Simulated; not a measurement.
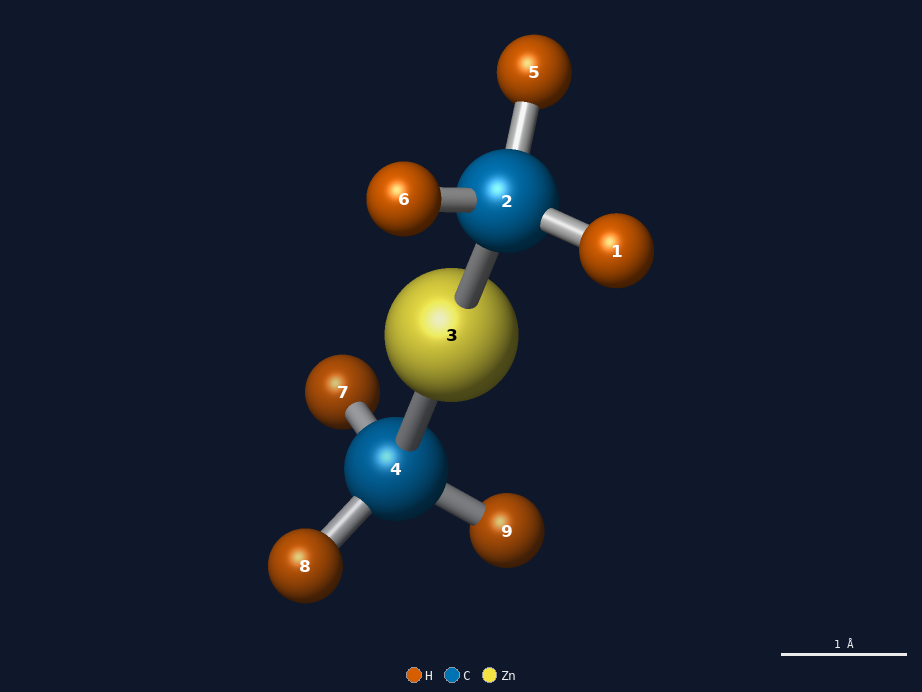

Numbered structure. Computed geometry: PBE0-D4/def2-TZVP optimisation.

Which atoms are bonded, and how long are the bonds?

| bond | length (Å) |
| --- | --- |
| H1–C2 | 1.093 |
| C2–Zn3 | 1.942 |
| C2–H5 | 1.093 |
| C2–H6 | 1.093 |
| Zn3–C4 | 1.942 |
| C4–H7 | 1.093 |
| C4–H8 | 1.093 |
| C4–H9 | 1.093 |

Run time: the PBE0-D4/def2-TZVP relaxation behind this (9 atoms in its input) took 15 s on 4 threads of AMD EPYC 7R13. The host was shared, so the time is rough. The program was a development build.
